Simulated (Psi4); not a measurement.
# Li2F2 ((LiF)2 ring): PBE/def2-TZVP

Aim: the vertical singlet–triplet gap of Li2F2 ((LiF)2 ring) at PBE/def2-TZVP, from 2 runs. 

Program for the calculation: Psi4 1.11.

2 further runs of the same task are left out: 1 that didn't finish, 1 set aside as unsound or not needed.

### Step 1. The structure to begin with

Li2F2: 4 atoms, total charge 0, spin state singlet. The shape comes from GFN2-xTB, which is rough for such elements, and wasn't checked as a minimum.

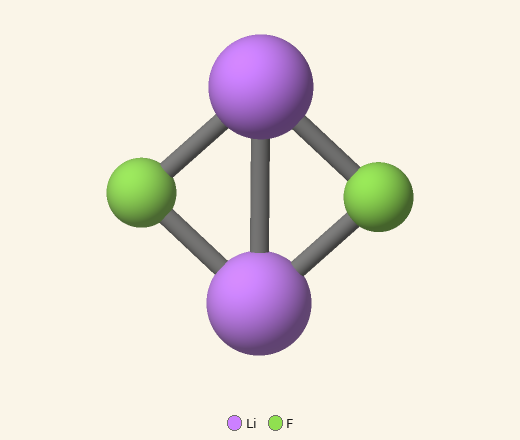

The structure, seen from a chosen angle (lithium purple, fluorine green).

### Step 2. Energy and gradient at PBE/def2-TZVP

Input file f2li2.in:

```
memory 1600 mb

molecule {
  Li     0.729080     0.639270     0.610580
  F      0.170410     0.752760    -0.987960
  Li    -0.729130    -0.640270    -0.610820
  F     -0.170350    -0.751760     0.988200
  symmetry c1
}

set basis def2-TZVP
set puream true
set e_convergence 1e-09
set d_convergence 1e-08
set scf_type pk
set dft_radial_points 99
set dft_spherical_points 590

e, wfn = gradient("pbe", return_wfn=True)
oeprop(wfn, "WIBERG_LOWDIN_INDICES", "DIPOLE", "LOWDIN_CHARGES", title="PBE")
```

Command:

```bash
$ psi4 f2li2.in f2li2.out -n 1
```

f2li2.out:

```text
Psi4 1.11 release

gradient() will perform analytic gradient computation.

   => Loading Basis Set <=

    Name: DEF2-TZVP
    Role: ORBITAL
    Keyword: BASIS

         ---------------------------------------------------------
                                   SCF
                              RKS Reference
                        1 Threads,   1525 MiB Core
         ---------------------------------------------------------

  ==> Geometry <==

    Molecular point group: c1
    Full point group: C1

    Geometry (in Angstrom), charge = 0, multiplicity = 1:

       Center              X                  Y                   Z               Mass
    ------------   -----------------  -----------------  -----------------  -----------------
         LI           0.729064833327     0.639039696847     0.610524727243     7.016003436600
         F            0.170394833327     0.752529696847    -0.988015272757    18.998403162730
         LI          -0.729145166673    -0.640500303153    -0.610875272757     7.016003436600
         F           -0.170365166673    -0.751990303153     0.988144727243    18.998403162730

  Running in c1 symmetry.

  Rotational constants: A =      0.91439  B =      0.28236  C =      0.21574 [cm^-1]
  Rotational constants: A =  27412.66904  B =   8465.07581  C =   6467.80741 [MHz]
  Nuclear repulsion =   52.822149332621052

  Charge       = 0
  Multiplicity = 1
  Electrons    = 24
  Nalpha       = 12
  Nbeta        = 12

  ==> Algorithm <==

  SCF Algorithm Type is PK.
  DIIS enabled.
  MOM disabled.
  Fractional occupation disabled.
  Guess Type is SAD.
  Energy threshold   = 1.00e-09
  Density threshold  = 1.00e-08
  Integral threshold = 1.00e-12

  ==> Primary Basis <==

  Basis Set: DEF2-TZVP
    Blend: DEF2-TZVP
    Number of shells: 38
    Number of basis functions: 90
    Number of Cartesian functions: 100
    Spherical Harmonics?: true
    Max angular momentum: 3

  ==> DFT Potential <==

   => LibXC <=

    Version 7.1.2

   => Composite Functional: PBE <=

    PBE GGA Exchange-Correlation Functional

    Deriv               =              1
    GGA                 =           TRUE
    Meta                =          FALSE

    Exchange Hybrid     =          FALSE
    MP2 Hybrid          =          FALSE

   => Exchange Functionals <=

    1.0000     XC_GGA_X_PBE

   => Correlation Functionals <=

    1.0000     XC_GGA_C_PBE

   => LibXC Density Thresholds  <==

    XC_GGA_C_PBE:  1.00E-12
    XC_GGA_X_PBE:  1.00E-15

   => Molecular Quadrature <=

    Radial Scheme          =       TREUTLER
    Pruning Scheme         =           NONE
    Nuclear Scheme         =       TREUTLER

    Blocking Scheme        =         OCTREE
    BS radius alpha        =              1
    Pruning alpha          =              1
    Radial Points          =             99
    Spherical Points       =            590
    Total Points           =         223424
    Total Blocks           =           1758
    Max Points             =            256
    Max Functions          =             88
    Weights Tolerance      =       1.00E-15

  ==> Integral Setup <==

  Using in-core PK algorithm.
   Calculation information:
      Number of atoms:                   4
      Number of AO shells:              38
      Number of primitives:             68
      Number of atomic orbitals:       100
      Number of basis functions:        90

      Integral cutoff                 1.00e-12
      Number of threads:                 1

  Performing in-core PK
  Using 16773120 doubles for integral storage.
  We computed 244982 shell quartets total.
  Whereas there are 274911 unique shell quartets.

  ==> DiskJK: Disk-Based J/K Matrices <==

    J tasked:                  Yes
    K tasked:                   No
    wK tasked:                  No
    Memory [MiB]:              737
    Schwarz Cutoff:          1E-12

  Cached 100.0% of DFT collocation blocks in 0.397 [GiB].

  Minimum eigenvalue in the overlap matrix is 1.2629423961E-02.
  Reciprocal condition number of the overlap matrix is 2.4187458222E-03.
    Using symmetric orthogonalization.

  ==> Pre-Iterations <==

  SCF Guess: Superposition of Atomic Densities via on-the-fly atomic UHF (no occupation information).

   -------------------------
    Irrep   Nso     Nmo
   -------------------------
     A         90      90
   -------------------------
    Total      90      90
   -------------------------

  ==> Iterations <==

                        Total Energy        Delta E     RMS |[F,P]|

   @RKS iter SAD:  -214.04582196067184   -2.14046e+02   0.00000e+00
   @RKS iter   1:  -214.50045910223457   -4.54637e-01   1.05102e-02 ADIIS/DIIS
   @RKS iter   2:  -210.14367104802946    4.35679e+00   3.45052e-02 ADIIS/DIIS
   @RKS iter   3:  -214.77575054191394   -4.63208e+00   2.62668e-03 ADIIS/DIIS
   @RKS iter   4:  -214.78724577338915   -1.14952e-02   3.85901e-04 ADIIS/DIIS
   @RKS iter   5:  -214.78762614133106   -3.80368e-04   6.33938e-05 DIIS
   @RKS iter   6:  -214.78763156593101   -5.42460e-06   4.36853e-05 DIIS
   @RKS iter   7:  -214.78763610078596   -4.53485e-06   3.17493e-06 DIIS
   @RKS iter   8:  -214.78763612569500   -2.49090e-08   4.32873e-07 DIIS
   @RKS iter   9:  -214.78763612615296   -4.57959e-10   2.91726e-08 DIIS
   @RKS iter  10:  -214.78763612615452   -1.56319e-12   2.72526e-09 DIIS
  Energy and wave function converged.

  ==> Post-Iterations <==

   Electrons on quadrature grid:
      Ntotal   =   24.0000019833 ; deviation = 1.983e-06

    Orbital Energies [Eh]
    ---------------------

    Doubly Occupied:

       1A    -24.123619     2A    -24.123535     3A     -1.814775
       4A     -1.812058     5A     -0.941570     6A     -0.934838
       7A     -0.288275     8A     -0.279206     9A     -0.270311
      10A     -0.268785    11A     -0.247329    12A     -0.239425

    Virtual:

      13A     -0.031924    14A     -0.011776    15A      0.041627
      16A      0.066328    17A      0.069261    18A      0.083358
      19A      0.101262    20A      0.105248    21A      0.144272
      22A      0.234230    23A      0.460302    24A      0.497421
      25A      0.512257    26A      0.547271    27A      0.550480
      28A      0.580248    29A      0.608118    30A      0.663251
      31A      0.677336    32A      0.696263    33A      0.731572
      34A      0.815065    35A      0.903304    36A      0.956831
      37A      1.282634    38A      1.516054    39A      1.943577
      40A      1.954302    41A      1.954890    42A      1.994655
      43A      2.000501    44A      2.001754    45A      2.143056
      46A      2.221796    47A      2.381396    48A      2.431800
      49A      3.147204    50A      3.190796    51A      3.204402
      52A      3.250380    53A      3.269140    54A      3.292571
      55A      3.752956    56A      3.787542    57A      5.755880
      58A      5.766119    59A      5.881051    60A      5.930298
      61A      5.931744    62A      5.943996    63A      6.814986
      64A      6.821130    65A      6.822944    66A      6.823525
      67A      6.826268    68A      6.828146    69A      6.828510
      70A      6.831009    71A      6.841869    72A      6.843073
      73A      6.847454    74A      6.875441    75A      6.880620
      76A      6.894222    77A      8.190081    78A      8.199881
      79A      8.205441    80A      8.226009    81A      8.231707
      82A      8.255158    83A      8.335747    84A      8.349879
      85A      8.401041    86A      8.445819    87A     14.188170
      88A     14.417046    89A     56.235555    90A     56.268994

    Final Occupation by Irrep:
              A
    DOCC [    12 ]
    NA   [    12 ]
    NB   [    12 ]

  @RKS Final Energy:  -214.78763612615452

   => Energetics <=

    Nuclear Repulsion Energy =             52.8221493326210521
    One-Electron Energy =                -406.9262380714759502
    Two-Electron Energy =                 163.9752014235141928
    DFT Exchange-Correlation Energy =     -24.6587488108138189
    Empirical Dispersion Energy =           0.0000000000000000
    VV10 Nonlocal Energy =                  0.0000000000000000
    Total Energy =                       -214.7876361261545242

Computation Completed

Properties will be evaluated at   0.000000,   0.000000,   0.000000 [a0]

Properties computed using the SCF density matrix

 Multipole Moments:

 ------------------------------------------------------------------------------------
     Multipole            Electronic (a.u.)      Nuclear  (a.u.)        Total (a.u.)
 ------------------------------------------------------------------------------------

 L = 1.  Multiply by 2.5417464519 to convert [e a0] to [Debye]
 Dipole X            :         -0.0004579            0.0000491           -0.0004087
 Dipole Y            :         -0.0039679            0.0008933           -0.0030746
 Dipole Z            :         -0.0009351            0.0002144           -0.0007207
 Magnitude           :                                                    0.0031843

 ------------------------------------------------------------------------------------

	total time  =          9 seconds =       0.15 minutes

         ------------------------------------------------------------
                                   SCF GRAD
         ------------------------------------------------------------

  ==> Geometry <==

    Molecular point group: c1
    Full point group: C1

    Geometry (in Angstrom), charge = 0, multiplicity = 1:

       Center              X                  Y                   Z               Mass
    ------------   -----------------  -----------------  -----------------  -----------------
         LI           0.729064833327     0.639039696847     0.610524727243     7.016003436600
         F            0.170394833327     0.752529696847    -0.988015272757    18.998403162730
         LI          -0.729145166673    -0.640500303153    -0.610875272757     7.016003436600
         F           -0.170365166673    -0.751990303153     0.988144727243    18.998403162730

  Nuclear repulsion =   52.822149332621052

  ==> Basis Set <==

  Basis Set: DEF2-TZVP
    Blend: DEF2-TZVP
    Number of shells: 38
    Number of basis functions: 90
    Number of Cartesian functions: 100
    Spherical Harmonics?: true
    Max angular momentum: 3

  ==> DirectJKGrad: Integral-Direct SCF Gradients <==

    Gradient:                    1
    J tasked:                  Yes
    K tasked:                   No
    wK tasked:                  No
    Integrals threads:           1
    Schwarz Cutoff:          1E-12

  ==> DFT Potential <==

   => LibXC <=

    Version 7.1.2

   => Composite Functional: PBE <=

    PBE GGA Exchange-Correlation Functional

    Deriv               =              1
    GGA                 =           TRUE
    Meta                =          FALSE

    Exchange Hybrid     =          FALSE
    MP2 Hybrid          =          FALSE

   => Exchange Functionals <=

    1.0000     XC_GGA_X_PBE

   => Correlation Functionals <=

    1.0000     XC_GGA_C_PBE

   => LibXC Density Thresholds  <==

    XC_GGA_C_PBE:  1.00E-12
    XC_GGA_X_PBE:  1.00E-15

   => Molecular Quadrature <=

    Radial Scheme          =       TREUTLER
    Pruning Scheme         =           NONE
    Nuclear Scheme         =       TREUTLER

    Blocking Scheme        =         OCTREE
    BS radius alpha        =              1
    Pruning alpha          =              1
    Radial Points          =             99
    Spherical Points       =            590
    Total Points           =         223424
    Total Blocks           =           1758
    Max Points             =            256
    Max Functions          =             88
    Weights Tolerance      =       1.00E-15

  -Total Gradient:
     Atom            X                  Y                   Z
    ------   -----------------  -----------------  -----------------
       1       -0.001286298351    -0.001068014284    -0.001237815567
       2       -0.002103060180    -0.009962845273     0.013511178647
       3        0.001155817683     0.000847695157     0.001233606180
       4        0.002232581979     0.010180340625    -0.013509649362

	total time  =          5 seconds =       0.08 minutes

Properties will be evaluated at   0.000000,   0.000000,   0.000000 [a0]

Properties computed using the PBE density matrix

 Multipole Moments:

 ------------------------------------------------------------------------------------
     Multipole            Electronic (a.u.)      Nuclear  (a.u.)        Total (a.u.)
 ------------------------------------------------------------------------------------

 L = 1.  Multiply by 2.5417464519 to convert [e a0] to [Debye]
 Dipole X            :         -0.0004579            0.0000491           -0.0004087
 Dipole Y            :         -0.0039679            0.0008933           -0.0030746
 Dipole Z            :         -0.0009351            0.0002144           -0.0007207
 Magnitude           :                                                    0.0031843

 ------------------------------------------------------------------------------------
  Lowdin Charges: (a.u.)
   Center  Symbol    Alpha    Beta     Spin     Total
       1    LI     1.22352  1.22352  0.00000  0.55296
       2     F     4.77669  4.77669  0.00000 -0.55337
       3    LI     1.22322  1.22322  0.00000  0.55355
       4     F     4.77657  4.77657  0.00000 -0.55314

  Total alpha = 12.00000, Total beta = 12.00000, Total charge =  0.00000

  Wiberg Bond Indices using Orthogonal Lowdin Orbitals:

  Irrep: 1 Size: 4 x 4

                 1                   2                   3                   4

    1     0.00000000000000     0.45128696010789     0.05454210013970     0.44950125085486
    2     0.45128696010789     0.00000000000000     0.44851263970164     0.04459100780600
    3     0.05454210013970     0.44851263970164     0.00000000000000     0.45092832453688
    4     0.44950125085486     0.04459100780600     0.45092832453688     0.00000000000000

  Atomic Valences:

 #  #
 Irrep: 1
      1:    0.955330311102450
      2:    0.944390607615523
      3:    0.953983064378219
      4:    0.945020583197745

    Psi4 run time: 0:00:14.75
```

Wall time 17 s (1 thread of Intel Xeon Platinum 8259CL at 2.50GHz (Skylake/Cascade Lake), shared host); peak memory 0.75 GiB.

[end of part 1 of 2]
